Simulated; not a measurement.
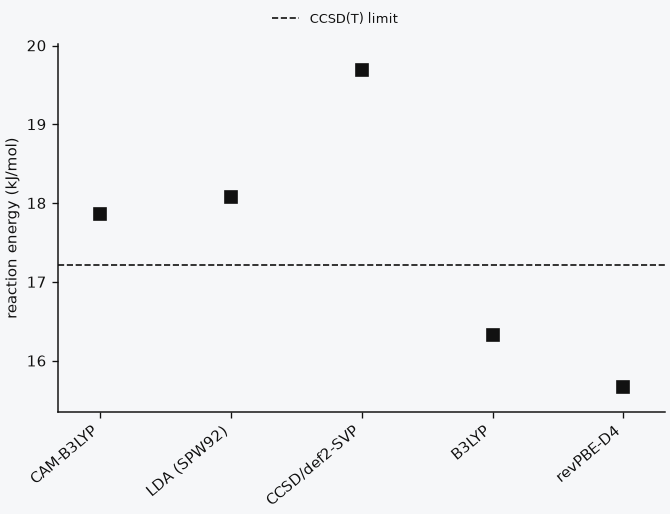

Electronic reaction energy of C₂H₈S₂Si (CSCS[SiH3]) + C₂H₆SSi (CC[Si]S) [singlet] → C₃H₈SSi (CC[Si]SC) [singlet] + CH₆S₂Si ([SiH3]SCS) (SMILES in brackets) at several levels (functionals in def2-TZVPP unless a basis is named), isolated molecules at PBE0-D4 triple-zeta geometries, minima by their frequencies, no zero-point or thermal terms. The line is frozen-core CCSD(T) at the basis limit (MP2 extrapolated from triple and quadruple zeta, plus CCSD(T) less MP2 in a smaller set). No dispersion term is added to CAM-B3LYP and B3LYP. The distance of CCSD/def2-SVP to the limit includes basis error.

> What do zero-point energy and temperature add?

Zero-point change 1.9 kJ/mol; at 298.15 K and 1 bar the CCSD(T) limit plus thermal terms gives an enthalpy of reaction of 19.3 and a free energy of 19.1 kJ/mol (harmonic PBE0-D4 modes, ideal gas).

> What range do the values span, the line included?

From 15.7 kJ/mol (revPBE-D4) to 19.7 kJ/mol (CCSD/def2-SVP).

Known limits of this run: one conformer of each flexible molecule.
